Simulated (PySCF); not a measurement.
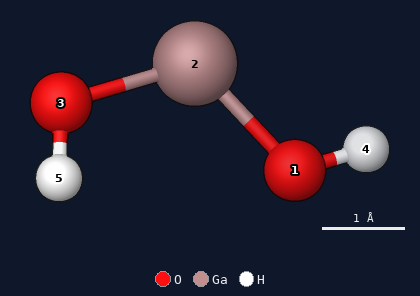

**Figure 1.** The structure (ball-and-stick view, seen at a tilt; atoms are numbered from 1 in the order of the input). Sticks mark near contacts.

Run report: GaH2O2, polarizability calculation

- system: GaH2O2, multiplicity 2, SMILES [OH][Ga][OH]
- method: HF/3-21G, UHF (PySCF 2.14.0)

The geometry comes from this level: PBE0-D4/def2-TZVP.

Input file (input.py)
```python
import numpy
from pyscf import gto
from pyscf.prop.polarizability import uhf

mol = gto.M(
    atom='''
O     -0.700333     0.040818    -2.408267
Ga    -0.589028    -1.424476     0.668207
O      1.168229     0.292719     3.006743
H     -1.639148    -0.877967    -3.659455
H      1.854766     1.829633     2.314348
''',
    max_memory=1860,
    basis='3-21g',
    spin=1,
    verbose=3,
    charge=0,
    unit='bohr',
)

hf = mol.UHF()
hf.conv_tol = 1e-10
hf.kernel()
if not hf.converged:
    hf = hf.newton().run(hf.mo_coeff, hf.mo_occ)

energy = hf.e_tot
print('E(%s) = %.9f' % ('HF', energy))
pol = uhf.Polarizability(hf)
alpha = pol.polarizability()
print('isotropic polarizability %.4f bohr^3' % (numpy.trace(alpha) / 3))
alpha_w = pol.polarizability_with_freq(freq=0.0774)
beta = pol.hyper_polarizability()
```

Command:
```bash
OMP_NUM_THREADS=1 python input.py
```

Output
```
WARN: HOMO -0.223090854051718 >= LUMO -0.223090854051718

converged SCF energy = -2063.94121794586  <S^2> = 0.75573772  2S+1 = 2.0057295
E(HF) = -2063.941217946
isotropic polarizability 28.6090 bohr^3
```

Key numbers

| quantity | value |
| --- | --- |
| outcome | converged |
| total energy | −2063.941218 hartree |
| basis functions | 44 |
| ⟨S²⟩ | 0.756 |
| dipole moment | 2.38 D |
| hardware | 1 thread of Arm Neoverse V1, 24 GiB of memory available, shared host |
| wall time | 1.6 s |
| peak memory | 0.12 GiB |
